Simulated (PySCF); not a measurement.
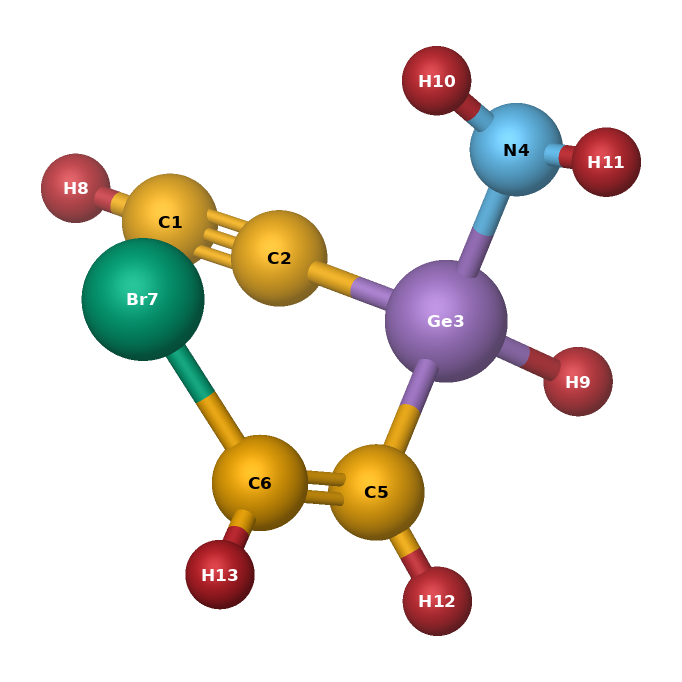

The geometry was computed by an optimisation with GFN2-xTB. No frequency run is at hand to confirm it as a minimum. Properties computed with B3LYP/pcJ-1 (pcSseg-1 on Br) (pcSseg-1 on Ge) indirect spin-spin coupling, non-relativistic, gas phase (PySCF 2.14.0). Isotopes: 13C, 1H, 15N.

Give the spin–spin coupling constants of these pairs, with the number of bonds between them: N4/H10, N4/H11, C2/N4, C1/N4.

```tsv
pair	bonds apart	J (Hz)
N4, H10	1	−75.4
N4, H11	1	−74.5
C2, N4	2	−5.4
C1, N4	3	−1.3
```

The geometry is semi-empirical. Around Br, Ge such bond lengths and angles can be off by a tenth of an ångström or more and by several degrees, and values that hang on the shape move with them.

The PySCF run behind this (13 atoms in its input) needed 2.9 min of wall time on one thread of Arm Neoverse N1, with a peak memory of 1.3 GiB. The host was shared, so the time is rough.
